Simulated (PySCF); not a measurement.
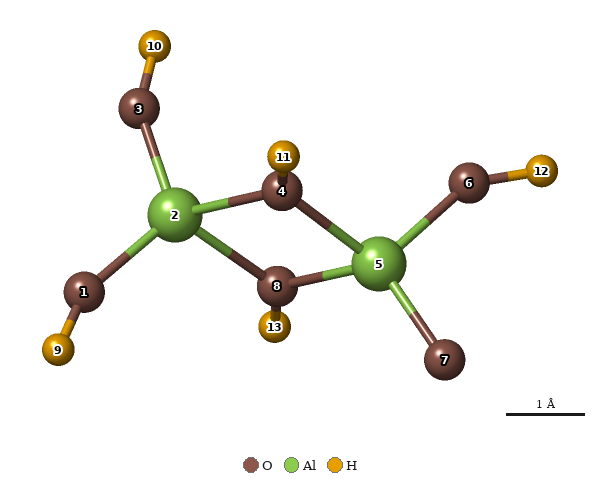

*The structure as given in the input (ball-and-stick view, seen at a tilt; atoms are numbered from 1 in the order of the input). Sticks mark near contacts.*

Al2H5O6: geometry relaxation (part 1 of 2)

Al2H5O6, multiplicity 2, SMILES [O][Al-]1([OH])[OH+][Al-]([OH])([OH])[OH+]1, computed with PBE0-D3(BJ)/def2-SVP geometry optimisation, gas phase (PySCF 2.14.0).

**Input**
```
{"job": {"xc": "PBE0", "basis": "def2-SVP", "d3": "d3bj", "grid": 2, "kind": "geom", "shake": 0.01}, "charge": 0, "multiplicity": 2}
O     -1.274375    -1.434439    -1.801208
Al    -0.112905    -0.456971    -1.194622
O      1.101043     0.013531    -2.190855
O     -0.739292     0.937454    -0.186780
Al    -0.183254     0.330541     1.399674
O      1.051691     1.312244     1.981706
O     -1.197121     0.089509     2.677294
O      0.497848    -1.030308     0.444686
H     -2.094828    -1.904506    -1.783085
H      1.919382     0.475932    -2.356293
H     -1.294147     1.697359    -0.419428
H      1.407449     1.764189     2.742372
H      0.928718    -1.811906     0.693943
```

The first line tells a small driver script what to run in PySCF; the rest is the geometry in Å.

Run on 1 CPU thread, shared host.

Launch command:
```bash
OMP_NUM_THREADS=1 python <driver script> task.json out
```

**Log**
```
step   0  E = -938.31887748  max force = 0.042213
step   1  E = -938.33744285  max force = 0.006076
step   2  E = -938.33820361  max force = 0.004668
step   3  E = -938.33908581  max force = 0.004280
step   4  E = -938.33953525  max force = 0.003866
step   5  E = -938.33983003  max force = 0.002363
step   6  E = -938.33995704  max force = 0.001360
step   7  E = -938.34001908  max force = 0.001110
step   8  E = -938.34005931  max force = 0.001335
step   9  E = -938.34008684  max force = 0.000791
step  10  E = -938.34010144  max force = 0.000654
step  11  E = -938.34010843  max force = 0.001089
step  12  E = -938.34010499  max force = 0.001796
step  13  E = -938.34012529  max force = 0.001655
step  14  E = -938.34017014  max force = 0.001137
step  15  E = -938.34019923  max force = 0.000937
step  16  E = -938.34020109  max force = 0.001067
step  17  E = -938.34022118  max force = 0.000816
step  18  E = -938.34023919  max force = 0.000311
step  19  E = -938.34024478  max force = 0.000277
optimisation converged
```

**Trajectory as extended XYZ (Å, eV, eV/Å), 20 frames, from step=0 to step=19**
```
13
Properties=species:S:1:pos:R:3:forces:R:3 step=0 energy=-25532.95718
O    -1.2744   -1.4344   -1.8012   -0.9831  -0.8446  -0.6275
Al   -0.1129   -0.4570   -1.1946    0.3279   0.2162   0.4112
O     1.1010    0.0135   -2.1909    1.2836   0.4552  -1.1243
O    -0.7393    0.9375   -0.1868   -0.8544   0.4561  -0.3527
Al   -0.1832    0.3305    1.3997    2.1606   0.9451  -0.7845
O     1.0517    1.3122    1.9817    0.6901   0.5034   0.1273
O    -1.1971    0.0895    2.6773   -2.1707  -0.6858   2.1396
O     0.4979   -1.0303    0.4447   -1.1266   1.3565  -0.6243
H    -2.0948   -1.9045   -1.7831   -0.0648  -0.0192   0.0350
H     1.9194    0.4759   -2.3563   -0.3416  -0.1629   0.1705
H    -1.2941    1.6974   -0.4194    0.3981  -0.4907   0.1547
H     1.4075    1.7642    2.7424   -0.2102  -0.1546  -0.0458
H     0.9287   -1.8119    0.6939    0.8911  -1.5746   0.5209
13
Properties=species:S:1:pos:R:3:forces:R:3 step=1 energy=-25533.46237
O    -1.3101   -1.5037   -1.8874    0.1437   0.0060  -0.1877
Al   -0.1205   -0.4949   -1.2564   -0.1511   0.0506   0.2710
O     1.0953   -0.0522   -2.3456   -0.1463  -0.1594  -0.1788
O    -0.7490    0.8978   -0.1849   -0.0064  -0.0880   0.0785
Al   -0.0729    0.4266    1.4569   -0.1253   0.0090   0.0976
O     1.1937    1.4290    1.9727    0.1211  -0.0109  -0.2773
O    -1.2451    0.0864    2.7372    0.1062  -0.0285  -0.3124
O     0.4764   -0.9922    0.4350    0.1115  -0.2540   0.1472
H    -2.1486   -1.9239   -1.7454   -0.0520   0.0276   0.1348
H     1.8855    0.4704   -2.2729    0.1376   0.1282   0.1306
H    -1.3218    1.6272   -0.4107   -0.1028   0.2130  -0.0775
H     1.4195    1.8216    2.8091   -0.0429   0.0311   0.2019
H     0.9085   -1.8054    0.7072    0.0068   0.0753  -0.0281
13
Properties=species:S:1:pos:R:3:forces:R:3 step=2 energy=-25533.48308
O    -1.3076   -1.5057   -1.8812    0.0395  -0.0652  -0.2056
Al   -0.1203   -0.4965   -1.2505   -0.1036   0.0607   0.2400
O     1.0955   -0.0564   -2.3413    0.0372  -0.0404  -0.1700
O    -0.7532    0.9062   -0.1933   -0.0483  -0.0462   0.0482
Al   -0.0713    0.4268    1.4432   -0.0377   0.0440   0.0655
O     1.1961    1.4300    1.9599    0.1429   0.0553  -0.1090
O    -1.2511    0.0784    2.7046    0.0124  -0.0421  -0.1721
O     0.4862   -1.0008    0.4377   -0.0195  -0.0341   0.0475
H    -2.1479   -1.9149   -1.7136   -0.0224   0.0392   0.1252
H     1.8830    0.4729   -2.2460   -0.0086   0.0267   0.1028
H    -1.3247    1.6414   -0.4234    0.0573  -0.0018  -0.0087
H     1.4040    1.8155    2.8079   -0.0708  -0.0307   0.0501
H     0.9222   -1.8102    0.7109    0.0217   0.0346  -0.0140
13
Properties=species:S:1:pos:R:3:forces:R:3 step=3 energy=-25533.50708
O    -1.3055   -1.5162   -1.8728   -0.0759  -0.1381  -0.2201
Al   -0.1187   -0.5030   -1.2460   -0.0024   0.0326   0.1293
O     1.1011   -0.0672   -2.3392    0.1492   0.0503  -0.1146
O    -0.7513    0.9103   -0.2112   -0.0625  -0.0079  -0.0018
Al   -0.0669    0.4328    1.4184    0.1482   0.0911   0.0243
O     1.2022    1.4390    1.9377    0.0805   0.0696   0.0515
O    -1.2721    0.0622    2.6325   -0.1455  -0.0573   0.0861
O     0.5005   -1.0054    0.4383   -0.1221   0.1465  -0.0631
H    -2.1457   -1.8918   -1.6325    0.0007   0.0400   0.1031
H     1.8735    0.4756   -2.1831   -0.0897  -0.0462   0.0389
H    -1.3136    1.6523   -0.4503    0.1209  -0.0998   0.0244
H     1.3613    1.8043    2.8083   -0.0509  -0.0497  -0.0662
H     0.9462   -1.8065    0.7147    0.0494  -0.0311   0.0082
13
Properties=species:S:1:pos:R:3:forces:R:3 step=4 energy=-25533.51931
O    -1.3053   -1.5311   -1.8732   -0.0886  -0.1239  -0.1798
Al   -0.1165   -0.5117   -1.2485    0.0532  -0.0025   0.0244
O     1.1084   -0.0802   -2.3444    0.1134   0.0549  -0.0367
O    -0.7448    0.9077   -0.2257   -0.0672   0.0241  -0.0314
Al   -0.0635    0.4413    1.4047    0.1988   0.0863   0.0129
O     1.2049    1.4514    1.9286   -0.0065   0.0303   0.0942
O    -1.2942    0.0518    2.5838   -0.1681  -0.0447   0.1713
O     0.5083   -1.0012    0.4363   -0.1083   0.1312  -0.0779
H    -2.1394   -1.8712   -1.5633    0.0027   0.0280   0.0788
H     1.8637    0.4719   -2.1386   -0.0657  -0.0479  -0.0100
H    -1.2964    1.6542   -0.4737    0.0977  -0.0788   0.0197
H     1.3218    1.7994    2.8138   -0.0085  -0.0230  -0.0754
H     0.9639   -1.7958    0.7153    0.0473  -0.0341   0.0098
13
Properties=species:S:1:pos:R:3:forces:R:3 step=5 energy=-25533.52733
O    -1.3054   -1.5490   -1.8800   -0.0483  -0.0590  -0.0979
Al   -0.1135   -0.5221   -1.2556    0.0754  -0.0152  -0.0480
O     1.1169   -0.0954   -2.3541    0.0218   0.0219   0.0359
O    -0.7375    0.9024   -0.2384   -0.0535   0.0211  -0.0287
Al   -0.0631    0.4501    1.3998    0.1215   0.0383   0.0050
O     1.2007    1.4652    1.9316   -0.0727  -0.0179   0.0754
O    -1.3163    0.0462    2.5570   -0.0797  -0.0077   0.1201
O     0.5120   -0.9930    0.4331   -0.0475   0.0362  -0.0370
H    -2.1285   -1.8538   -1.5060   -0.0006   0.0106   0.0487
H     1.8580    0.4624   -2.1153   -0.0110  -0.0219  -0.0352
H    -1.2770    1.6527   -0.4956    0.0413  -0.0092  -0.0007
H     1.2865    1.8024    2.8242    0.0244   0.0105  -0.0403
H     0.9780   -1.7816    0.7143    0.0288  -0.0078   0.0025
13
Properties=species:S:1:pos:R:3:forces:R:3 step=6 energy=-25533.53079
O    -1.3035   -1.5598   -1.8872   -0.0079  -0.0088  -0.0418
Al   -0.1098   -0.5286   -1.2618    0.0633   0.0036  -0.0446
O     1.1234   -0.1049   -2.3605   -0.0375  -0.0106   0.0520
O    -0.7344    0.8988   -0.2447   -0.0355  -0.0062  -0.0056
Al   -0.0674    0.4538    1.4022    0.0131  -0.0060  -0.0064
O     1.1894    1.4724    1.9421   -0.0699  -0.0317   0.0324
O    -1.3288    0.0473    2.5583    0.0140   0.0179   0.0259
O     0.5115   -0.9873    0.4317   -0.0070  -0.0313   0.0067
H    -2.1197   -1.8491   -1.4847    0.0021   0.0037   0.0310
H     1.8627    0.4537   -2.1209    0.0181  -0.0006  -0.0274
H    -1.2664    1.6514   -0.5074    0.0081   0.0343  -0.0134
H     1.2700    1.8115    2.8337    0.0250   0.0217  -0.0058
H     0.9839   -1.7726    0.7141    0.0141   0.0141  -0.0029
13
Properties=species:S:1:pos:R:3:forces:R:3 step=7 energy=-25533.53248
O    -1.2983   -1.5673   -1.8922    0.0081   0.0141  -0.0095
Al   -0.1047   -0.5332   -1.2654    0.0470   0.0272  -0.0147
O     1.1298   -0.1128   -2.3630   -0.0486  -0.0216   0.0415
O    -0.7342    0.8966   -0.2499   -0.0231  -0.0320   0.0128
Al   -0.0751    0.4549    1.4042   -0.0530  -0.0275  -0.0181
O     1.1733    1.4772    1.9522   -0.0383  -0.0216   0.0048
O    -1.3381    0.0507    2.5636    0.0571   0.0234  -0.0346
O     0.5109   -0.9847    0.4329   -0.0007  -0.0464   0.0247
H    -2.1096   -1.8486   -1.4734    0.0040  -0.0008   0.0185
H     1.8722    0.4455   -2.1340    0.0226   0.0065  -0.0158
H    -1.2601    1.6517   -0.5175    0.0029   0.0393  -0.0139
H     1.2566    1.8231    2.8405    0.0141   0.0183   0.0080
H     0.9884   -1.7666    0.7168    0.0080   0.0210  -0.0037
13
Properties=species:S:1:pos:R:3:forces:R:3 step=8 energy=-25533.53357
O    -1.2896   -1.5750   -1.8947    0.0050   0.0205   0.0146
Al   -0.0975   -0.5377   -1.2668    0.0354   0.0411   0.0091
O     1.1384   -0.1215   -2.3622   -0.0296  -0.0157   0.0236
O    -0.7354    0.8943   -0.2568   -0.0167  -0.0443   0.0181
Al   -0.0860    0.4557    1.4035   -0.0686  -0.0276  -0.0235
O     1.1528    1.4829    1.9600   -0.0058  -0.0020  -0.0080
O    -1.3497    0.0544    2.5633    0.0555   0.0141  -0.0522
O     0.5106   -0.9834    0.4365   -0.0130  -0.0337   0.0246
H    -2.0954   -1.8489   -1.4596    0.0041  -0.0069   0.0040
H     1.8845    0.4366   -2.1457    0.0138   0.0035  -0.0083
H    -1.2542    1.6525   -0.5304    0.0099   0.0249  -0.0085
H     1.2382    1.8371    2.8445    0.0023   0.0087   0.0081
H     0.9941   -1.7605    0.7234    0.0078   0.0174  -0.0016
13
Properties=species:S:1:pos:R:3:forces:R:3 step=9 energy=-25533.53432
O    -1.2761   -1.5843   -1.8945   -0.0055   0.0190   0.0310
Al   -0.0869   -0.5426   -1.2660    0.0254   0.0345   0.0196
O     1.1518   -0.1313   -2.3574   -0.0001  -0.0038   0.0014
O    -0.7377    0.8906   -0.2660   -0.0196  -0.0398   0.0163
Al   -0.1011    0.4572    1.4002   -0.0407  -0.0099  -0.0178
O     1.1263    1.4917    1.9650    0.0211   0.0141  -0.0132
O    -1.3660    0.0579    2.5565    0.0199  -0.0014  -0.0364
O     0.5102   -0.9822    0.4432   -0.0252  -0.0122   0.0100
H    -2.0761   -1.8525   -1.4443    0.0052  -0.0127  -0.0114
H     1.9014    0.4270   -2.1546    0.0009  -0.0023  -0.0013
H    -1.2477    1.6523   -0.5476    0.0187   0.0066  -0.0028
H     1.2119    1.8557    2.8455   -0.0093  -0.0015   0.0031
H     1.0009   -1.7527    0.7351    0.0092   0.0093   0.0013
13
Properties=species:S:1:pos:R:3:forces:R:3 step=10 energy=-25533.53472
O    -1.2606   -1.5935   -1.8925   -0.0094   0.0150   0.0336
Al   -0.0754   -0.5469   -1.2635    0.0138   0.0138   0.0107
O     1.1673   -0.1394   -2.3497    0.0181   0.0032  -0.0133
O    -0.7402    0.8862   -0.2750   -0.0229  -0.0220   0.0047
Al   -0.1162    0.4597    1.3959    0.0046   0.0125  -0.0028
O     1.1015    1.5022    1.9662    0.0268   0.0217  -0.0152
O    -1.3847    0.0603    2.5449   -0.0187  -0.0156  -0.0054
O     0.5095   -0.9807    0.4512   -0.0299   0.0007  -0.0005
H    -2.0568   -1.8608   -1.4346    0.0058  -0.0148  -0.0194
H     1.9186    0.4198   -2.1561   -0.0063  -0.0048   0.0042
H    -1.2421    1.6505   -0.5647    0.0220  -0.0044  -0.0002
H     1.1837    1.8738    2.8438   -0.0144  -0.0079   0.0006
H     1.0065   -1.7446    0.7490    0.0106   0.0025   0.0030
```

The PBE0-D3(BJ)/def2-SVP geometry optimisation behind this (13 atoms in its input) took 5.6 min (wall time) on one thread of Intel Xeon 6975P-C, with a peak memory of 0.79 GiB. The machine was shared, so the time is rough.
